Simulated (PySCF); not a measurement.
# C₂H₉AlS: a tour of settings, part 2 of 2

PySCF 2.14.0. Atoms count from 0.

**6. Spin-spin couplings: PBE0/cc-pVDZ**

The job: settings as JSON, then the geometry in Å.

```
{"job": {"kind": "j", "xc": "PBE0", "basis": "cc-pVDZ"}, "charge": 0, "multiplicity": 1}
C     -0.337409     1.552255    -0.374480
S     -0.239664     0.384330     1.006678
C     -1.308465    -0.947752     0.399182
Al     1.784939    -0.634366     0.051694
H      0.237146     1.176871    -1.223654
H     -1.378782     1.698494    -0.644372
H      0.089119     2.487376    -0.024557
H     -1.360712    -1.690082     1.189454
H     -2.297551    -0.546074     0.202209
H     -0.879016    -1.390945    -0.498753
H      2.654720     0.659731     0.202933
H      1.190137    -0.933715    -1.382085
H      1.841149    -1.815635     1.078023
```

Method: PBE0/cc-pVDZ indirect spin-spin coupling, non-relativistic, gas phase.

Log:

```text
coarse grid: 11000 points
cycle   1  E = -721.8402574432  dE =  3.041e-02  |g| = 2.166e-01  |ddm| = 6.050e+00
cycle   2  E = -721.8497046650  dE = -9.447e-03  |g| = 1.610e-01  |ddm| = 9.921e-01
cycle   3  E = -721.8561815035  dE = -6.477e-03  |g| = 4.365e-02  |ddm| = 3.673e-01
cycle   4  E = -721.8567080423  dE = -5.265e-04  |g| = 8.589e-03  |ddm| = 9.040e-02
cycle   5  E = -721.8567322299  dE = -2.419e-05  |g| = 1.655e-03  |ddm| = 1.784e-02
cycle   6  E = -721.8567331168  dE = -8.869e-07  |g| = 3.237e-04  |ddm| = 4.246e-03
final grid: 94400 points
cycle   7  E = -721.8682806256  dE = -1.405e-05  |g| = 7.646e-03  |ddm| = 5.229e-02
cycle   8  E = -721.8682728149  dE =  7.811e-06  |g| = 9.354e-03  |ddm| = 2.943e-02
cycle   9  E = -721.8682958295  dE = -2.301e-05  |g| = 3.999e-04  |ddm| = 1.623e-02
cycle  10  E = -721.8682958861  dE = -5.664e-08  |g| = 5.012e-05  |ddm| = 9.665e-04
cycle  11  E = -721.8682958869  dE = -8.076e-10  |g| = 1.611e-05  |ddm| = 1.438e-04
converged SCF energy = -721.8682958869

Indirect spin-spin couplings (Hz)
  i      j    bonds     total        FC       PSO       DSO        SD
  0 C    1 S    1     -7.587    -8.711     1.088     0.036         -
  0 C    2 C    2     -0.701    -0.698     0.004    -0.006         -
  0 C    3 Al   2      1.022     1.050    -0.039     0.012         -
  0 C    4 H    1    142.864   141.731     0.345     0.788         -
  0 C    5 H    1    136.082   134.842     0.483     0.757         -
  0 C    6 H    1    137.516   136.319     0.459     0.738         -
  0 C    7 H    3      6.797     7.040     0.243    -0.487         -
  0 C    8 H    3      2.151     2.045     0.056     0.051         -
  0 C    9 H    3      0.930     0.868     0.030     0.032         -
  0 C   10 H    3      1.975     1.884    -0.032     0.123         -
  0 C   11 H    3      5.365     5.283    -0.066     0.149         -
  0 C   12 H    3      4.479     4.737     0.066    -0.323         -
  1 S    2 C    1     -7.653    -8.723     1.034     0.036         -
  1 S    4 H    2     -0.906    -0.960     0.093    -0.039         -
  1 S    5 H    2     -0.852    -1.090     0.283    -0.045         -
  1 S    6 H    2      3.564     3.161     0.436    -0.033         -
  1 S    7 H    2      3.464     3.036     0.461    -0.033         -
  1 S    8 H    2     -0.696    -0.851     0.200    -0.044         -
  1 S    9 H    2     -0.911    -0.981     0.109    -0.040         -
  1 S   10 H    2      3.645     3.632     0.004     0.009         -
  1 S   11 H    2     -0.184    -0.102    -0.076    -0.007         -
  1 S   12 H    2      3.991     3.990    -0.008     0.009         -
  2 C    3 Al   2      0.986     1.060    -0.082     0.008         -
  2 C    4 H    3      0.325     0.295     0.061    -0.031         -
  2 C    5 H    3      3.007     2.871     0.026     0.110         -
  2 C    6 H    3      6.218     6.457     0.241    -0.479         -
  2 C    7 H    1    137.408   136.215     0.456     0.737         -
  2 C    8 H    1    136.195   134.959     0.487     0.749         -
  2 C    9 H    1    142.551   141.437     0.336     0.778         -
  2 C   10 H    3      4.339     4.592     0.066    -0.319         -
  2 C   11 H    3      5.990     5.900    -0.072     0.162         -
  2 C   12 H    3      0.685     0.631    -0.017     0.072         -
  3 Al   4 H    3      1.562     1.426    -0.159     0.295         -
  3 Al   5 H    3      1.040     1.186     0.168    -0.314         -
  3 Al   6 H    3     -0.195    -0.095     0.022    -0.122         -
  3 Al   7 H    3     -0.195    -0.093    -0.020    -0.082         -
  3 Al   8 H    3      1.380     1.543     0.171    -0.334         -
  3 Al   9 H    3      1.215     1.107    -0.137     0.245         -
  3 Al  10 H    1    223.896   224.912    -1.263     0.247         -
  3 Al  11 H    1    212.290   213.310    -1.295     0.276         -
  3 Al  12 H    1    223.772   224.781    -1.251     0.242         -
  4 H    5 H    2     -9.117    -8.903     2.183    -2.398         -
  4 H    6 H    2    -11.146   -10.997     2.180    -2.329         -
  4 H    7 H    4     -1.152    -0.503     0.936    -1.585         -
  4 H    9 H    4      0.848     0.354    -0.554     1.048         -
  4 H   10 H    4      0.449    -0.096    -0.477     1.022         -
  4 H   12 H    4     -0.564     0.452     0.153    -1.170         -
  5 H    6 H    2    -11.557   -11.300     2.254    -2.511         -
  5 H    7 H    4     -0.690    -0.148     0.901    -1.443         -
  5 H    8 H    4      0.771     0.050    -0.944     1.665         -
  5 H   10 H    4      0.184     0.590     0.751    -1.157         -
  5 H   12 H    4      1.543     2.330     0.599    -1.386         -
  6 H    7 H    4      0.907     1.810     1.095    -1.998         -
  6 H    8 H    4     -0.649    -0.131     0.823    -1.341         -
  6 H    9 H    4     -1.176    -0.537     0.972    -1.611         -
  6 H   10 H    4      0.752     0.253    -0.249     0.749         -
  6 H   11 H    4     -0.191     0.029     0.540    -0.760         -
  6 H   12 H    4     -1.021    -0.194     0.427    -1.254         -
  7 H    8 H    2    -11.402   -11.141     2.266    -2.527         -
  7 H    9 H    2    -11.360   -11.187     2.189    -2.361         -
  7 H   10 H    4     -1.021    -0.173     0.419    -1.267         -
  7 H   11 H    4     -0.269    -0.167     0.421    -0.523         -
  7 H   12 H    4      0.725     0.238    -0.309     0.796         -
  8 H    9 H    2     -8.823    -8.577     2.214    -2.460         -
  8 H   10 H    4      1.695     2.460     0.609    -1.373         -
  8 H   12 H    4     -0.416     0.032     0.720    -1.168         -
  9 H   10 H    4     -0.662     0.225     0.160    -1.047         -
  9 H   11 H    4      0.186    -1.115    -1.288     2.590         -
  9 H   12 H    4      0.254     0.022    -0.245     0.477         -
 10 H   11 H    2      8.228     9.698     0.170    -1.640         -
 10 H   12 H    2      5.666     7.467     0.238    -2.039         -
 11 H   12 H    2      9.192    10.707     0.176    -1.691         -
```

Run time: 8.2 s. Hardware: 1 thread of Arm Neoverse V1, shared host.

This basis has no tight s functions, so the Fermi-contact terms are rough.

Couplings of 1 Hz or more over one to four bonds, nine at most for each number, with means over like pairs (isotopes 27Al, 13C, 1H, 33S):

| pair | bonds | J (Hz) | Fermi contact (Hz) |
| --- | --- | --- | --- |
| Al3–H10 | 1 | 220.0 | 221.0 |
| C0–H4 | 1 | 138.8 | 137.6 |
| C0–S1 | 1 | -7.6 | -8.7 |
| H4–H5 | 2 | -10.6 | -10.4 |
| H10–H11 | 2 | 7.7 | 9.3 |
| S1–H10 | 2 | 2.5 | 2.5 |
| C0–Al3 | 2 | 1.0 | 1.1 |
| C0–H10 | 3 | 3.8 | 3.8 |
| C0–H7 | 3 | 3.2 | 3.3 |

Means hide unlike values in this fixed geometry: S1–H10 from -0.2 to 4.0 Hz; C0–H10 from 0.7 to 6.0 Hz; C0–H7 from 0.3 to 6.8 Hz. They hold only if the pairs exchange fast.

The spin-dipole term was not solved, so all couplings lack that part.

The response was solved for the nuclei of C, H alone, so couplings that need other nuclei can be missing.

Quadrupole couplings from the field gradients of the same density:

| atom | isotope | eQq/h (MHz) | η |
| --- | --- | --- | --- |
| S1 | 33S | 32.6 | 0.76 |
| Al3 | 27Al | 29.9 | 0.13 |

Joined with the shifts from before (PBE0/pcSseg-1, unscaled), the couplings predict the line list below for 600 MHz. Couplings to quadrupolar nuclei are left out.

1H NMR δ 4.24 (br, 3H), 2.47 (s, 6H).

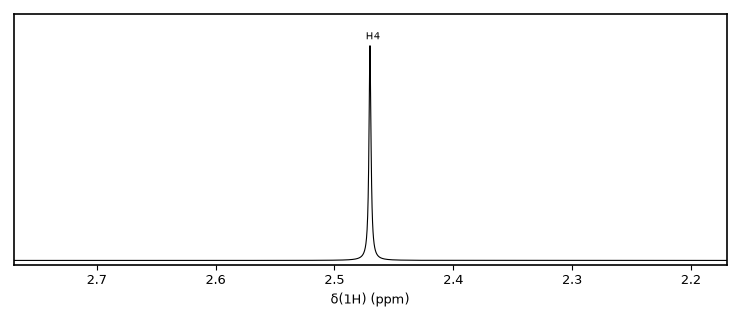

Simulated proton spectrum at 600 MHz, by exact diagonalisation of each spin system; lines 1.2 Hz wide, exchangeable protons uncoupled, protons on B, Al or Ga left out.

**7. Run by run: electronic excitations**

Excitations and ground-state properties, with basis size and wall time:

```
            run  lowest singlet (eV)  brightest (eV)      f  gap (eV)  α (Å³)  μ (D)  functions  time
 PBE0/def2-SVPD                 6.31            7.02  0.082      7.55   11.68   3.96        163  13 s
wB97X/def2-SVPD                 6.69            6.69  0.001     11.76   11.53   3.97        163  16 s
```

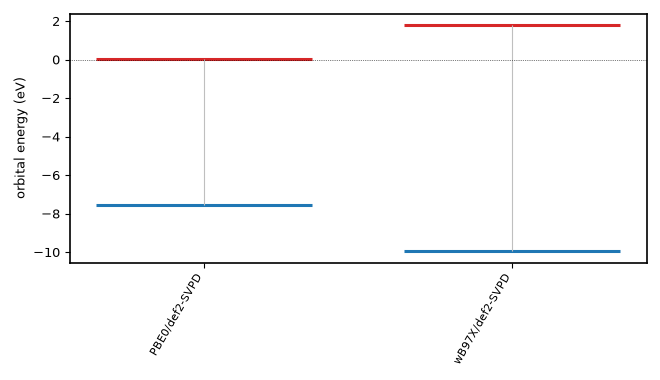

HOMO (blue) and LUMO (red) run by run.

**8. What came out**

This closing draws on all 2 parts.

| quantity | value |
| --- | --- |
| 13C shifts against TMS (PBE0/pcSseg-1, means over atoms taken as alike) | 28.1 ppm |
| 1H shifts against TMS (PBE0/pcSseg-1, means over atoms taken as alike) | 4.24, 2.47 ppm |
| 33S shifts against CS2 (PBE0/pcSseg-1) | -120 ppm |
| 27Al shifts against AlH4- (PBE0/pcSseg-1) | 90.1 ppm |
| lowest singlet (PBE0/def2-SVPD) | 6.31 eV (197 nm), f = 0.008 |
| brightest single state of those computed | state 6, 7.02 eV, f = 0.082 |
| lowest triplet | 5.84 eV |
| largest coupling of the table (PBE0/cc-pVDZ) | 1J(Al,H) Al3–H10, 220.0 Hz (mean over like pairs) |
| range of the lowest singlet | 6.31 to 6.69 eV |

**Reading.** Single values in the summary come from the first sound run of each kind (PBE0/pcSseg-1; PBE0/def2-SVPD; PBE0/cc-pVDZ), which need not be the best level. At PBE0/pcSseg-1: Shielding is most anisotropic at S1 (span 317 ppm, paramagnetic term -435 ppm). The first singlet state (HOMO→LUMO 0.88) lies at 6.31 eV and is weak; of the 6 states computed, the strongest absorption comes from state 6 at 7.02 eV (the last computed, so partners may be missing). The lowest triplet lies 0.46 eV below the lowest singlet (triplets in Tamm-Dancoff, singlets in full TDDFT). Of the pairs tabulated at PBE0/cc-pVDZ, Al3–H10 (mean over like pairs) couples most strongly (220.0 Hz; Fermi contact 221.0 Hz). The lowest singlet runs from 6.31 eV (PBE0/def2-SVPD) to 6.69 eV (wB97X/def2-SVPD), while the orbital gap spans 7.55 to 11.76 eV: the excitation energy moves far less from run to run than the orbital gap does. The lowest state need not be the same one in every run. The runs solved for a few states only, so the brightest column depends on that window. Couplings from bases without tight functions are rough.
